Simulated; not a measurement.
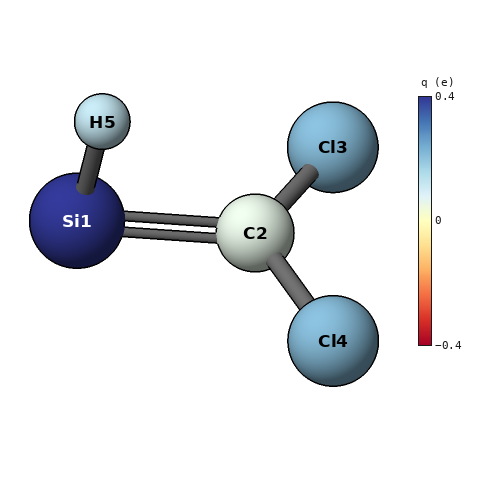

Atoms are coloured by their Mulliken charges. State: charge +1, singlet. Computed geometry: PBE0-D4/def2-TZVP optimisation. No frequency run is at hand to confirm it as a minimum. Level of theory: RKS PBE0-D4/def2-TZVP.

Which atom carries the highest charge (most positive or least negative)?

Answer. Si1 (0.40 e).

And the lowest?

Answer. C2 (0.06 e).

Give the Mulliken charges atom by atom.

```json
{"atom": "Si1", "value (e)": "0.40"}
{"atom": "C2", "value (e)": "0.06"}
{"atom": "Cl3", "value (e)": "0.21"}
{"atom": "Cl4", "value (e)": "0.21"}
{"atom": "H5", "value (e)": "0.12"}
```

Mulliken values depend strongly on the basis set and can even reverse the polarity of a bond.

The PBE0-D4/def2-TZVP relaxation behind this (5 atoms in its input) needed 40 s on 2 threads of Arm Neoverse V2. The host was shared, so the time is rough. The program was a development build.
